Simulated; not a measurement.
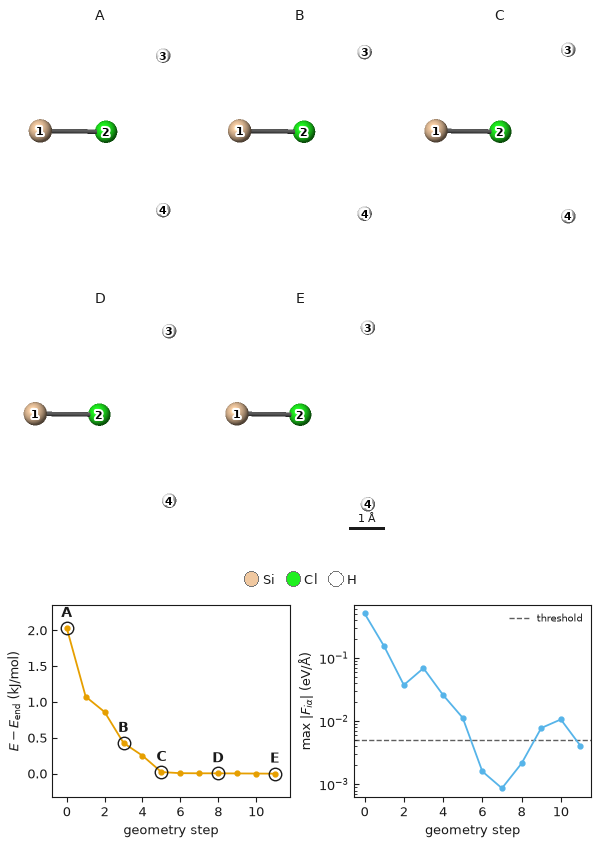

Frames of a relaxation of SiH$_{2}$Cl (multiplicity 2), marked on the history of the run. The picture is a ball-and-stick view, seen at a tilt.

These are results of UKS PBE0-D4/def2-TZVP, not measurements.

Input file:
```yaml
crystal:
  periodic: [false, false, false]
  atoms:
    - {symbol: Si, position_ang: [2.253354, 0.050595, 1.309255]}
    - {symbol: Cl, position_ang: [0.382637, 0.117826, 0.354486]}
    - {symbol: H, position_ang: [-2.022588, -1.664793, 0.577634]}
    - {symbol: H, position_ang: [-0.538479, 1.577347, -2.101904]}
basis:
  gaussian: {orbitals: def2-TZVP}
magnetization: {spin_polarized: true, initial_magnetization: 1}
hamiltonian: {xc: pbe0, dispersion: d4}
relax: {f_tol: 0.005, max_steps: 200}
```

Launched with:
```bash
dft run in.yaml --threads 2 --pin off --events-out ev --progress --plain --max-ram 4352MiB
```

What happens along the run?

Answer. The energy falls by 2.03 kJ/mol in 11 geometry steps. Largest force component: 0.51 eV/Å at the start, 0.0041 eV/Å at the end. The forces were under the threshold at step 6 (counted from 0), but the run went on from there. The largest moves after the best rigid fit, 0.35 Å, are those of H3 and H4. Largest moves by element: H 0.35 Å, Cl 0.17 Å, Si 0.14 Å. Among the contacts that change: Si1–Cl2 2.101 → 2.067 Å. From step 0 to 3: H atoms move most (0.11 Å), energy −1.60 kJ/mol. From step 3 to 5: H atoms move most (0.14 Å), energy −0.41 kJ/mol. From step 5 to 8: H atoms move most (0.05 Å), energy −0.02 kJ/mol. From step 8 to 11: H atoms move most (0.11 Å), energy 0.00 kJ/mol.

```json
{"step": "0", "E − E(0), kJ/mol": "0.00", "largest force component, eV/Å": "0.5115"}
{"step": "1", "E − E(0), kJ/mol": "-0.96", "largest force component, eV/Å": "0.1538"}
{"step": "2", "E − E(0), kJ/mol": "-1.17", "largest force component, eV/Å": "0.0376"}
{"step": "3", "E − E(0), kJ/mol": "-1.60", "largest force component, eV/Å": "0.0695"}
{"step": "4", "E − E(0), kJ/mol": "-1.78", "largest force component, eV/Å": "0.0261"}
{"step": "5", "E − E(0), kJ/mol": "-2.01", "largest force component, eV/Å": "0.0114"}
{"step": "6", "E − E(0), kJ/mol": "-2.03", "largest force component, eV/Å": "0.0016"}
{"step": "7", "E − E(0), kJ/mol": "-2.03", "largest force component, eV/Å": "0.0009"}
{"step": "8", "E − E(0), kJ/mol": "-2.03", "largest force component, eV/Å": "0.0022"}
{"step": "9", "E − E(0), kJ/mol": "-2.03", "largest force component, eV/Å": "0.0078"}
{"step": "10", "E − E(0), kJ/mol": "-2.03", "largest force component, eV/Å": "0.0107"}
{"step": "11", "E − E(0), kJ/mol": "-2.03", "largest force component, eV/Å": "0.0041"}
```

Timing: the PBE0-D4/def2-TZVP run behind this (4 atoms in its input) took 2.3 min of wall time on 2 threads of Arm Neoverse V1. The host was shared with other jobs. The program was a development build.
